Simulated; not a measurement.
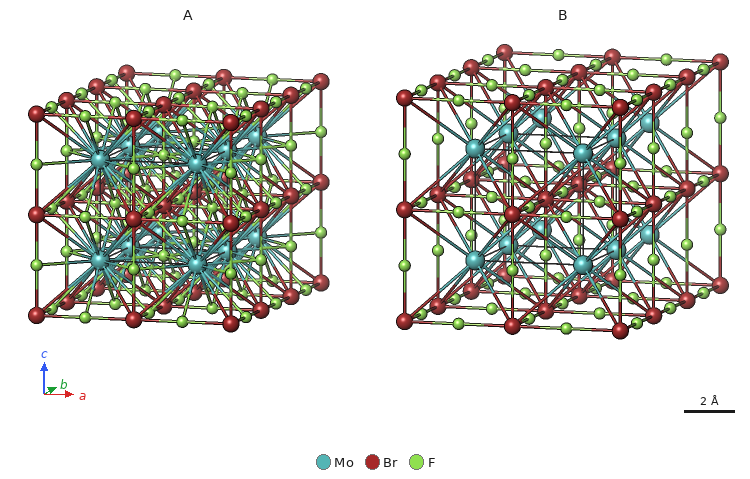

Two geometries of crystalline MoBrF₃ (a generated structure, set up in Pm-3m) (coarse preliminary run), drawn at one scale. One is the start of a relaxation, the other its converged end. The picture is a ball-and-stick view of the cell of the calculation, repeated 1 × 2 × 1 with one cell outlined, seen slightly off an axis.

Level of theory: DFT PBE, scalar-relativistic, plane waves, PAW. (plane-wave cutoff 420 eV; k-point mesh 4 × 4 × 4; occupations gaussian; smearing width 0.1 eV; collinear spin; cell and atoms relaxed; force threshold 0.04 eV/Å; at most 70 steps)

Question: Which of the two is the end point?

Answer: Structure B is the relaxed one. No atom moves by more than 0.005 Å relative to the cell. The volume changes by +36.8 %, with a = b = c 4.146 → 4.602 Å (+11.0 %). Some distances before and after: Br–Mo 3.591 → 3.986 Å, F–Mo 2.932 → 3.254 Å, Br–F 2.073 → 2.301 Å. The space group stays Pm-3m (No. 221). After 5 accepted moves (7 points after the start) the energy has fallen by 350 meV per atom. All forces vanish by symmetry, so only the cell relaxes. Pressure: 28.74 GPa at the start and −0.13 GPa at the end. At 2 points the geometry stayed and the basis and grid were re-selected for the new cell (energy shift of 49.1 meV per atom at most each time). The run took 14 s on 1 thread of Intel(R) Xeon(R) 6975P-C (Granite Rapids), with other jobs on the host, peak memory 0.43 GiB.

Limits of the set-up: the k-point mesh may be coarse for a cell with partly filled bands.
